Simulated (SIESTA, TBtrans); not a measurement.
# Green-function transport: 13 atomic layers of GaAs(001), As-terminated, between Pd(100) leads (relaxed at zero bias, lead layers held), part 2 of 3

Aim: how much does the transmission of 13 atomic layers of GaAs(001), As-terminated, between Pd(100) leads (relaxed at zero bias, lead layers held) hang on the level of theory, and what does each level cost? The current runs along the third cell vector; the first and last atoms are layers of the leads.

SIESTA 5.4.2 and TBtrans 5.4.2; PBE, numerical atomic orbitals (DZP), PseudoDojo norm-conserving files converted to PSML; other levels are named step by step (the session's first sound run).

So far. Step 2 (Relaxation with the leads held): The path lists 5 of the run's 6 geometries; the energy of the last one is missing from the table. From the first geometry to the last the energy changes by -0.479 eV. Step 3 (Bulk run of the lead): SIESTA lists orbital radii in bohr. The longest on the lead's atoms, 7.50 bohr, is 3.97 Å, so two such orbitals overlap up to 7.94 Å; the nearest atoms of layers two apart are 10.05 Å apart.

In doubt: a PseudoDojo file used here is known to give poor structures and forces, which bears on pressures, cells, forces and phonons.

### Step 4. Self-consistent junction, 0 V, case PBE, DZP, periodic

This step: PBE, numerical atomic orbitals (DZP), PseudoDojo norm-conserving files converted to PSML; periodic run of the junction (SIESTA 5.4.2).

System of this step: 13 atomic layers of GaAs(001), As-terminated, between Pd(100) leads as built, then relaxed. The cell holds 39 atoms: 26 Pd, 7 As and 6 Ga. Cell: a = 3.940 Å, b = 3.940 Å, c = 44.945 Å, α = 90.0°, β = 90.0°, γ = 90.0°. Regions: left electrode layer, 8 atoms (8 Pd); scattering region, 23 atoms (10 Pd, 7 As and 6 Ga); right electrode layer, 8 atoms (8 Pd). The structure's axis is c.

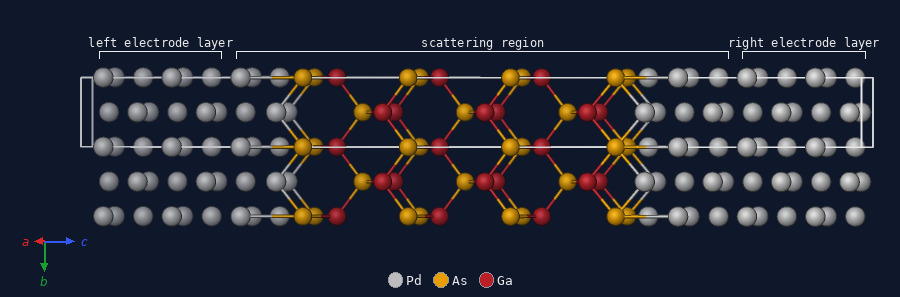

The cell of this step (palladium light grey, arsenic orange, gallium red). 1×2×1 cells are drawn. Some periodic images of atoms are drawn too.

The junction runs as a periodic cell, and its Hamiltonian is saved for the transmission.

The input, DEV.fdf:

```
SystemLabel DEV
NumberOfAtoms 39
NumberOfSpecies 3
%block ChemicalSpeciesLabel
  1 46 Pd
  2 33 As
  3 31 Ga
%endblock ChemicalSpeciesLabel
LatticeConstant 1.0 Ang
%block LatticeVectors
  3.940000 0.000000 0.000000
  0.000000 3.940000 0.000000
  0.000000 0.000000 44.945341
%endblock LatticeVectors
AtomicCoordinatesFormat Ang
%block AtomicCoordinatesAndAtomicSpecies
  0.000000 0.000000 0.985000 1
  1.970000 1.970000 0.985000 1
  1.970000 0.000000 2.955000 1
  0.000000 1.970000 2.955000 1
  0.000000 0.000000 4.925000 1
  1.970000 1.970000 4.925000 1
  1.970000 0.000000 6.895000 1
  0.000000 1.970000 6.895000 1
  0.000000 0.000000 8.893125 1
  1.970000 1.970000 8.851871 1
  1.970000 0.000000 10.812100 1
  0.000000 1.970000 10.933599 1
  -0.000000 -0.000000 12.479684 2
  1.970000 0.000000 14.112467 3
  1.970000 1.970000 15.588410 2
  0.000000 1.970000 17.073373 3
  0.000000 0.000000 18.540642 2
  1.970000 0.000000 20.014798 3
  1.970000 1.970000 21.486197 2
  -0.000000 1.970000 22.959294 3
  -0.000000 0.000000 24.434252 2
  1.970000 0.000000 25.903105 3
  1.970000 1.970000 27.390226 2
  -0.000000 1.970000 28.864321 3
  0.000000 -0.000000 30.493376 2
  1.970000 -0.000000 32.040748 1
  0.000000 1.970000 32.163192 1
  0.000000 -0.000000 34.081895 1
  1.970000 1.970000 34.124627 1
  1.970000 0.000000 36.085866 1
  0.000000 1.970000 36.073824 1
  0.000000 0.000000 38.050341 1
  1.970000 1.970000 38.050341 1
  1.970000 0.000000 40.020341 1
  0.000000 1.970000 40.020341 1
  0.000000 0.000000 41.990341 1
  1.970000 1.970000 41.990341 1
  1.970000 0.000000 43.960341 1
  0.000000 1.970000 43.960341 1
%endblock AtomicCoordinatesAndAtomicSpecies
XC.Functional GGA
XC.Authors PBE
PAO.BasisSize DZP
PAO.EnergyShift 0.01 Ry
PAO.SplitNorm 0.15
Mesh.Cutoff 300 Ry
ElectronicTemperature 300 K
Spin non-polarized
MaxSCFIterations 200
SCF.MustConverge true
SCF.DM.Tolerance 0.0001
SCF.H.Tolerance 0.001 eV
SCF.Mixer.Method Pulay
SCF.Mixer.Weight 0.05
SCF.Mixer.History 10
WriteMullikenPop 1
%block kgrid.MonkhorstPack
  8 0 0 0.0
  0 8 0 0.0
  0 0 2 0.0
%endblock kgrid.MonkhorstPack
%block TS.Elecs
  Left
  Right
%endblock TS.Elecs
%block TS.Elec.Left
  HS ELEC.TSHS
  DM-init bulk
  chemical-potential Left
  semi-inf-direction -A3
  electrode-position 1
  bulk true
  Eta 0.0001 eV
  Out-of-core false
  tbt.Out-of-core false
%endblock TS.Elec.Left
%block TS.Elec.Right
  HS ELEC.TSHS
  DM-init bulk
  chemical-potential Right
  semi-inf-direction +A3
  electrode-position end -1
  bulk true
  Eta 0.0001 eV
  Out-of-core false
  tbt.Out-of-core false
%endblock TS.Elec.Right
%block TS.ChemPots
  Left
  Right
%endblock TS.ChemPots
%block TS.ChemPot.Left
  mu V/2
  contour.eq
    begin
      C-Left
      T-Left
    end
%endblock TS.ChemPot.Left
%block TS.Contour.C-Left
  part circle
  from -110.0 eV + V/2 to -10 kT + V/2
  points 40
  method g-legendre
%endblock TS.Contour.C-Left
%block TS.Contour.T-Left
  part tail
  from prev to inf
  points 10
  method g-fermi
%endblock TS.Contour.T-Left
%block TS.ChemPot.Right
  mu -V/2
  contour.eq
    begin
      C-Right
      T-Right
    end
%endblock TS.ChemPot.Right
%block TS.Contour.C-Right
  part circle
  from -110.0 eV - V/2 to -10 kT - V/2
  points 40
  method g-legendre
%endblock TS.Contour.C-Right
%block TS.Contour.T-Right
  part tail
  from prev to inf
  points 10
  method g-fermi
%endblock TS.Contour.T-Right
TS.Elecs.Neglect.Principal true
TS.Contours.Eq.Pole 2.5 eV
%block TS.Contours.nEq
  neq
%endblock TS.Contours.nEq
%block TS.Contour.nEq.neq
  part line
  from -|V|/2 - 5 kT to |V|/2 + 5 kT
  delta 0.02 eV
  method mid-rule
%endblock TS.Contour.nEq.neq
Diag.ParallelOverK true
SaveElectrostaticPotential true
DM.UseSaveDM true
SolutionMethod diagon
TS.HS.Save true
```

Command:

```
OMP_NUM_THREADS=1 mpirun -n 4 siesta DEV.fdf > periodic.scf0.out
```

What it wrote:

```text
[set-up: chosen lines alone; mixer, timer, moment and ruler lines and repeats of a warning are left out throughout]
                           *  WELCOME TO SIESTA  *
reinit: Reading from file DEV.fdf
reinit: System Label: DEV
Semicore shell(s) with  8 electrons included in the valence for Pd
Semicore shell(s) with 10 electrons included in the valence for As
Semicore shell(s) with 10 electrons included in the valence for Ga
# WARNING: This information might be incomplete!
siesta: System type = bulk
initatomlists: Number of atoms, orbitals, and projectors:     39   728   702
redata: Spin configuration                          = none
redata: Mesh Cutoff                                 =   300.0000 Ry
redata: Max. number of SCF Iter                     =      200
Total number of electrons:   651.000000
siesta: k-grid: Number of k-points = 77
Attempting to read DM from file... Failed...
InitMesh: MESH = 48 x 48 x 480 = 1105920
InitMesh: Mesh cutoff (required, used) =   300.000   315.221 Ry
[...]
iscf     Eharris(eV)        E_KS(eV)     FreeEng(eV)     dDmax    Ef(eV) dHmax(eV)
   scf:    1  -127647.164374  -128257.588376  -128257.717190  1.016650 -4.758189111.502129
   scf:    2    71177.308770   -64414.233538   -64414.319989  2.206788 -1.695040**********
   scf:    3  -122027.489096  -128227.716126  -128227.811283  2.218359 -4.406957125.889668
   scf:    4  -128495.248384  -128487.093281  -128487.214916  0.185571 -4.588833 34.352751
   scf:    5  -128271.313134  -128422.803996  -128422.929778  0.071725 -4.593112 72.569282
   scf:    6  -128482.443359  -128487.387055  -128487.511989  0.051994 -4.596053 36.008066
   scf:    7  -128508.582255  -128499.898486  -128500.022906  0.031001 -4.578617 23.216341
   scf:    8  -128505.115405  -128504.167107  -128504.295257  0.034699 -4.574023 17.384132
   scf:    9  -128508.490356  -128507.397279  -128507.527926  0.022777 -4.574360 13.301357
   scf:   10  -128511.134706  -128509.742455  -128509.876344  0.029246 -4.595731  7.391195
   scf:   11  -128509.622119  -128510.468745  -128510.605726  0.060417 -4.659123  5.236411
   scf:   12  -128509.366124  -128510.498431  -128510.634729  0.017924 -4.679000  4.737814
   scf:   13  -128510.982084  -128510.782318  -128510.918723  0.003502 -4.682022  2.699589
   scf:   14  -128510.907834  -128510.891819  -128511.028860  0.005857 -4.690829  1.356477
   scf:   15  -128510.913992  -128510.920185  -128511.057623  0.009687 -4.706503  0.840074
   scf:   16  -128510.939051  -128510.932072  -128511.069818  0.004347 -4.711205  0.447119
   scf:   17  -128510.942659  -128510.941036  -128511.079158  0.007515 -4.719697  0.331274
   scf:   18  -128510.943235  -128510.943674  -128511.081966  0.002623 -4.721975  0.180811
   scf:   19  -128510.943243  -128510.944402  -128511.082887  0.001927 -4.721711  0.221647
   scf:   20  -128510.944698  -128510.945277  -128511.083782  0.000522 -4.721409  0.107803
   scf:   21  -128510.946702  -128510.946250  -128511.085031  0.002993 -4.721930  0.083201
   scf:   22  -128510.947238  -128510.946892  -128511.085767  0.001362 -4.719469  0.058682
   scf:   23  -128510.946981  -128510.946980  -128511.085943  0.001094 -4.718714  0.041609
   scf:   24  -128510.946969  -128510.946991  -128511.085983  0.000529 -4.718468  0.041739
   scf:   25  -128510.946935  -128510.946980  -128511.086037  0.000996 -4.718477  0.025501
   scf:   26  -128510.946970  -128510.946977  -128511.086047  0.000136 -4.718507  0.021786
   scf:   27  -128510.946975  -128510.946980  -128511.086065  0.000156 -4.718432  0.015815
   scf:   28  -128510.946935  -128510.946964  -128511.086082  0.000335 -4.718324  0.010722
   scf:   29  -128510.946949  -128510.946959  -128511.086083  0.000081 -4.718213  0.008736
   scf:   30  -128510.946949  -128510.946954  -128511.086086  0.000076 -4.718151  0.006630
   scf:   31  -128510.946943  -128510.946949  -128511.086088  0.000062 -4.718058  0.005185
   scf:   32  -128510.946937  -128510.946943  -128511.086089  0.000038 -4.717981  0.004808
   scf:   33  -128510.946932  -128510.946938  -128511.086089  0.000038 -4.717913  0.004057
   scf:   34  -128510.946908  -128510.946923  -128511.086090  0.000086 -4.717770  0.002221
   scf:   35  -128510.946916  -128510.946920  -128511.086090  0.000026 -4.717732  0.000893
SCF Convergence by DM+H criterion
max |DM_out - DM_in|         :     0.0000262511
max |H_out - H_in|      (eV) :     0.0008926471
SCF cycle converged after 35 iterations
[...]
siesta: E_KS(eV) =          -128510.9469
[...]
Max    0.252040    constrained
[...]
siesta: Final energy (eV):
siesta:  Band Struct. =  -19552.985613
siesta:       Kinetic =   56897.664612
siesta:       Hartree =  235915.120351
siesta:         Edftu =       0.000000
siesta:       Eso     =       0.000000
siesta:    Ext. field =       0.000000
siesta:         Exch. =  -21650.675675
siesta:         Corr. =   -1259.104958
siesta:     Bulk bias =       0.000000
siesta:   Exch.-corr. =  -22909.780633
siesta:  Ion-electron = -530645.192058
siesta:       Ion-ion =  132231.240809
siesta:       Ekinion =       0.000000
siesta: D3 dispersion =       0.000000
siesta:         Total = -128510.946920
siesta:         Fermi =      -4.717732
[...]
WARNING: BASIS_ENTHALPY and BASIS_HARRIS_ENTHALPY files are deprecated. They will be removed in future releases.
[...]
Job completed
Job completed
```

It took 16 min on 4 MPI ranks of Arm Neoverse V2, shared host; peak memory 1.9 GiB.

This step gave:

- free energy: -128511.0861 eV
- Fermi energy: -4.718 eV
- orbitals: 728
- lead step: 0.01171 eV

This run is periodic; the leads' self-energies come in only at the next step. Counted from each run's Fermi level, the end layer's on-site energies lie 0.012 eV from those of the bulk electrode, a small step on average.

### Step 5. Transmission at zero bias, case PBE, DZP, periodic

This step: PBE, numerical atomic orbitals (DZP), PseudoDojo norm-conserving files converted to PSML; Hamiltonian of the periodic cell between leads' self-energies (TBtrans 5.4.2).

With the Hamiltonian fixed, the transmission follows on an energy grid along the real axis; no further self-consistency is needed.

The input, TBT.fdf:

```
TS.Voltage 0 eV
TBT.HS DEV.TSHS
%block TBT.k
  14 0 0 0.0
  0 14 0 0.0
  0 0 1 0.0
%endblock TBT.k
%block TBT.Contour.line
  from -1.02 eV to 1.02 eV
  delta 0.04 eV
  method mid-rule
%endblock TBT.Contour.line
TBT.T.Bulk true
TBT.DOS.Gf true
TBT.T.Eig 0
TBT.Elecs.Eta 0.0001 eV
%include DEV.fdf
```

Command:

```
OMP_NUM_THREADS=1 mpirun -n 4 tbtrans TBT.fdf > periodic.tbt0.out
```

What it wrote:

```text
[set-up: chosen lines alone; mixer, timer, moment and ruler lines and repeats of a warning are left out throughout]
                           *  WELCOME TO TBtrans  *
reinit: Reading from file TBT.fdf
reinit: System Label: DEV
tbt: Number of transport k-points = 100
tbt: Electronic temperature (reference)             =  300.0000 K
tbt: No applied bias
tbt:           >> Electrodes <<
tbt: >> Left
tbt:   Chemical shift                               =    0.000000 eV
tbt:   Electronic temperature                       =  300.000000 K
tbt:   Electrode self-energy imaginary Eta          =  0.1000E-03 eV
tbt: >> Right
tbt:   Chemical shift                               =    0.000000 eV
tbt:   Electronic temperature                       =  300.000000 K
tbt:   Electrode self-energy imaginary Eta          =  0.1000E-03 eV
ts:              >> TBtrans contour <<
 Left principal cell is perfect!
 Right principal cell is perfect!
Region (23): [A]-device
  [ 9 -- 31 ]
  [ 1 -- 8 ]
  [ 9 -- 14 ]
  [ 32 -- 39 ]
  [ 25 -- 31 ]
Region (4): [TRI] device region
tbt: [memory] sum of electrode and sparse: 17.662 MB
tbt: Estimated file size of DEV.TBT.nc: 14.232 MB
[...]
Currents (ensure entire Fermi function window):
Left -> Right, V [V] / I [A]:  0.00000     V /  0.00000     A
Left -> Right, V [V] / P [W]:  0.00000     V /  0.00000     W
```

Run time: 7 min. Hardware: 4 MPI ranks; peak memory 0.26 GiB.

Numbers from this step:

* transmission at the Fermi level: 0.03582
* open channels of the lead: 3.163
* conductance: 0.03108 G₀
* conductance per area: 1.55e13 S/m²

One spin. The transmission by energy, zero at the Fermi level:

| energy (eV) | transmission |
| --- | --- |
| -1.000 | 0.106 |
| -0.800 | 0.0456 |
| -0.680 | 0.0746 |
| -0.600 | 0.0312 |
| -0.400 | 0.0210 |
| -0.200 | 0.0275 |
| 0.000 | 0.0358 |
| 0.160 | 0.0580 |
| 0.200 | 0.0448 |
| 0.400 | 0.0192 |
| 0.600 | 0.0344 |
| 0.800 | 0.0672 |
| 1.000 | 0.106 |

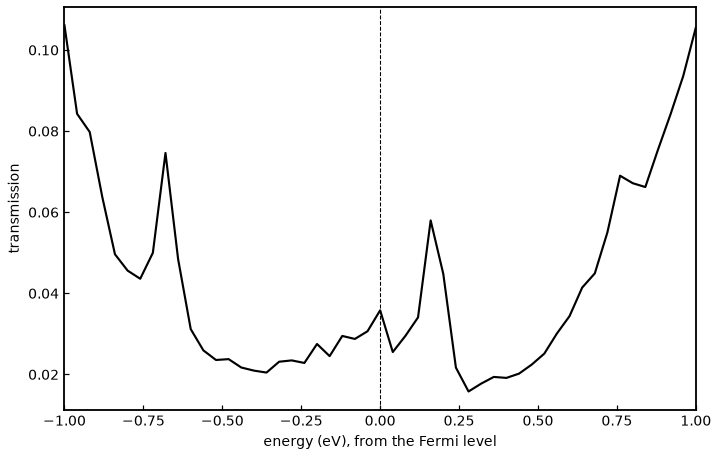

Transmission, plotted against energy.

At the mean Fermi level; k in fractions of b1, b2. Transmission by k, the first 40 of 100 rows:

| k1 | k2 | weight | t |
| --- | --- | --- | --- |
| -0.4286 | 0 | 0.0102 | 0.09423 |
| -0.3571 | 0 | 0.0102 | 0.0479 |
| -0.2857 | 0 | 0.0102 | 0.001957 |
| -0.2143 | 0 | 0.0102 | 7.53e-4 |
| -0.1429 | 0 | 0.0102 | 0.0375 |
| -0.07143 | 0 | 0.0102 | 0.3861 |
| 0 | 0 | 0.005102 | 0.6236 |
| 0.5 | 0 | 0.005102 | 0.05715 |
| -0.4286 | 0.07143 | 0.0102 | 0.05737 |
| -0.3571 | 0.07143 | 0.0102 | 0.007096 |
| -0.2857 | 0.07143 | 0.0102 | 0.005845 |
| -0.2143 | 0.07143 | 0.0102 | 0.04811 |
| -0.1429 | 0.07143 | 0.0102 | 0.3773 |
| -0.07143 | 0.07143 | 0.0102 | 0.2453 |
| 0 | 0.07143 | 0.0102 | 0.3571 |
| 0.07143 | 0.07143 | 0.0102 | 0.2453 |
| 0.1429 | 0.07143 | 0.0102 | 0.3773 |
| 0.2143 | 0.07143 | 0.0102 | 0.04811 |
| 0.2857 | 0.07143 | 0.0102 | 0.005845 |
| 0.3571 | 0.07143 | 0.0102 | 0.007096 |
| 0.4286 | 0.07143 | 0.0102 | 0.05737 |
| 0.5 | 0.07143 | 0.0102 | 0.0308 |
| -0.4286 | 0.1429 | 0.0102 | 1.00e-3 |
| -0.3571 | 0.1429 | 0.0102 | 0.002657 |
| -0.2857 | 0.1429 | 0.0102 | 0.003681 |
| -0.2143 | 0.1429 | 0.0102 | 0.003073 |
| -0.1429 | 0.1429 | 0.0102 | 0.04148 |
| -0.07143 | 0.1429 | 0.0102 | 0.05534 |
| 0 | 0.1429 | 0.0102 | 0.03843 |
| 0.07143 | 0.1429 | 0.0102 | 0.05534 |
| 0.1429 | 0.1429 | 0.0102 | 0.04148 |
| 0.2143 | 0.1429 | 0.0102 | 0.003073 |
| 0.2857 | 0.1429 | 0.0102 | 0.003681 |
| 0.3571 | 0.1429 | 0.0102 | 0.002657 |
| 0.4286 | 0.1429 | 0.0102 | 1.00e-3 |
| 0.5 | 0.1429 | 0.0102 | 6.61e-4 |
| -0.4286 | 0.2143 | 0.0102 | 1.65e-4 |
| -0.3571 | 0.2143 | 0.0102 | 6.23e-5 |
| -0.2857 | 0.2143 | 0.0102 | 6.33e-4 |
| -0.2143 | 0.2143 | 0.0102 | 0.00216 |

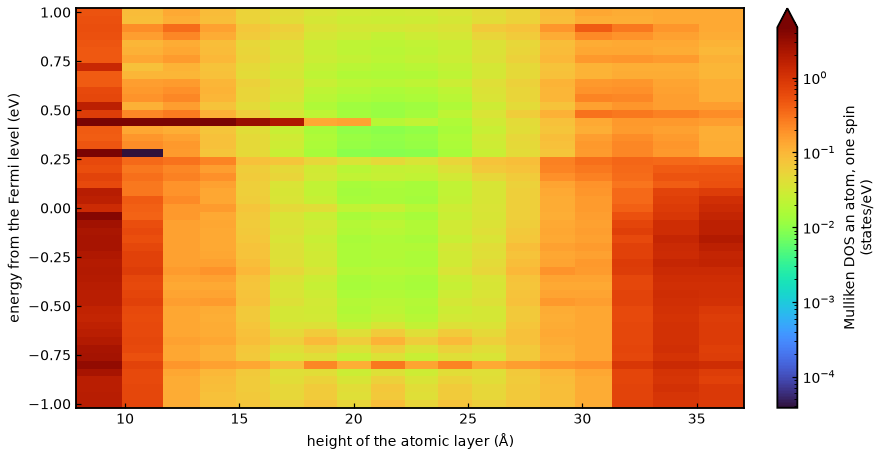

Mulliken DOS an atom, one spin over height of the atomic layer and energy from the Fermi level.

One spin. Open channels of the lead against energy, zero at the Fermi level:

| energy (eV) | open channels of the lead |
| --- | --- |
| -1.000 | 4.45 |
| -0.920 | 4.53 |
| -0.800 | 4.30 |
| -0.720 | 4.36 |
| -0.600 | 4.65 |
| -0.520 | 4.45 |
| -0.400 | 4.77 |
| -0.320 | 4.73 |
| -0.200 | 4.65 |
| -0.120 | 4.61 |
| 0.000 | 3.16 |
| 0.120 | 1.98 |
| 0.200 | 1.68 |
| 0.320 | 1.19 |
| 0.400 | 1.23 |
| 0.480 | 1.31 |
| 0.600 | 1.29 |
| 0.720 | 1.33 |
| 0.800 | 1.33 |
| 0.880 | 1.45 |
| 1.000 | 1.45 |

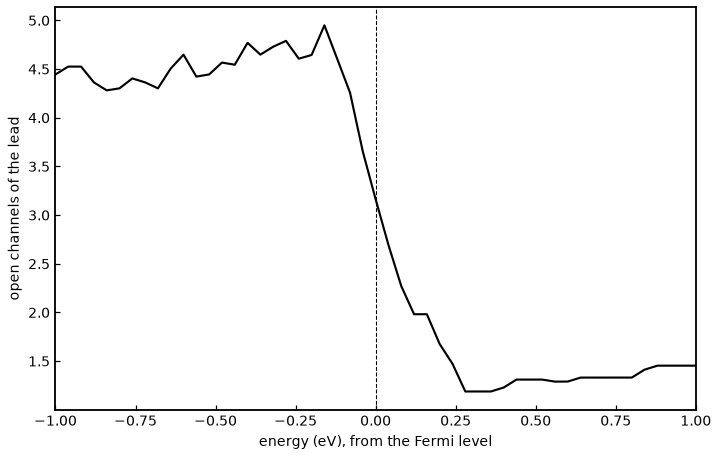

Open channels of the lead, plotted against energy.

One spin; device region. Table of density of states, device by energy, zero at the Fermi level; read off at these points:

| energy (eV) | density of states, device (states/eV) |
| --- | --- |
| -1.000 | 11.1 |
| -0.880 | 10.4 |
| -0.800 | 17.0 |
| -0.760 | 11.9 |
| -0.640 | 10.9 |
| -0.520 | 10.3 |
| -0.400 | 11.5 |
| -0.280 | 13.8 |
| -0.160 | 14.9 |
| -0.040 | 15.4 |
| 0.000 | 9.25 |
| 0.040 | 9.70 |
| 0.160 | 6.02 |
| 0.280 | 13.2 |
| 0.400 | 2.60 |
| 0.440 | 140 |
| 0.520 | 5.24 |
| 0.640 | 2.91 |
| 0.760 | 2.96 |
| 0.880 | 3.38 |
| 1.000 | 2.78 |

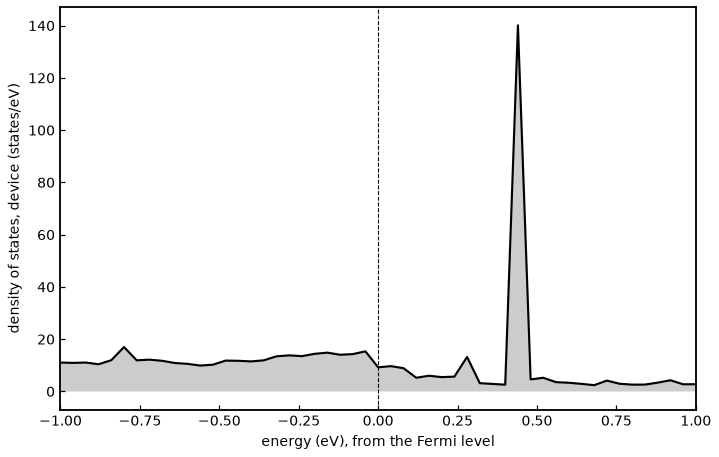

Density of states, device against energy.

The conductance is 0.0311 G0. That is a thermal mean; T at the Fermi level itself gives 0.0358 G0, and T(E) is not smooth near it. By hand: With G0 = 2e²/h = 77.48 µS, G = 0.0311 × 77.48 µS = 2.41 µS, a resistance of 415 kΩ a cell. Per area that is a resistance of 0.0645 Ω µm². The largest transmission lies at normal incidence, 0.62.

### Step 6. Self-consistent junction, 0 V, case basis SZP

This step: PBE, numerical atomic orbitals (SZP), PseudoDojo norm-conserving files converted to PSML; periodic run of the junction (SIESTA 5.4.2).

Changed here: basis SZP. A smaller basis is cheaper as a rule and a larger one more complete; the conductance shows what that is worth. The electrode was run again at this level first.

Edit DEV.fdf of step 4 so:

```diff
@@ -58,3 +58,3 @@
 XC.Authors PBE
-PAO.BasisSize DZP
+PAO.BasisSize SZP
 PAO.EnergyShift 0.01 Ry
@@ -89,3 +89,3 @@
   Eta 0.0001 eV
-  Out-of-core false
+  Out-of-core true
   tbt.Out-of-core false
@@ -100,3 +100,3 @@
   Eta 0.0001 eV
-  Out-of-core false
+  Out-of-core true
   tbt.Out-of-core false
```

Command:

```
OMP_NUM_THREADS=1 mpirun -n 4 siesta DEV.fdf > szp.scf0.out
```

What it wrote:

```text
[...]
initatomlists: Number of atoms, orbitals, and projectors:     39   520   702
siesta: k-grid: Number of k-points = 77
Attempting to read DM from file... Failed...
InitMesh: MESH = 48 x 48 x 480 = 1105920
[...]
iscf     Eharris(eV)        E_KS(eV)     FreeEng(eV)     dDmax    Ef(eV) dHmax(eV)
[...]
scf:   36  -128499.411157  -128499.411159  -128499.551528  0.000016 -4.972216  0.003725
   scf:   37  -128499.411142  -128499.411151  -128499.551528  0.000043 -4.972133  0.002126
   scf:   38  -128499.411139  -128499.411145  -128499.551529  0.000048 -4.972101  0.002996
   scf:   39  -128499.411137  -128499.411141  -128499.551529  0.000040 -4.972075  0.000955
[...]
SCF Convergence by DM+H criterion
max |DM_out - DM_in|         :     0.0000397239
max |H_out - H_in|      (eV) :     0.0009548545
SCF cycle converged after 39 iterations
siesta:         Total = -128499.411141
siesta:         Fermi =      -4.972075
Job completed
```

It took 7.4 min on 4 MPI ranks; peak memory 1.6 GiB.

Numbers from this step:

```
free energy  : -128499.5515 eV
Fermi energy : -4.972 eV
orbitals     : 520
lead step    : 0.01611 eV
```

Counted from each run's Fermi level, the end layer's on-site energies lie 0.016 eV from those of the bulk electrode, a small step on average. The largest force on an atom between the electrode layers is 0.35 eV/Å.

(Continued in part 3 of 3.)

[Logs are printed without paths, hosts, clocks, repeated set-up lines and the standing remarks that a program may print on its own settings, such as how far it seeks lower states.]

[Hosts, paths, dates, database ids (printed as entryN), source tags and the programs' standing remarks are cut or masked in the printed files.]

[The hand estimate by Mott's formula is printed only where it lies within 25 % of the full integral.]
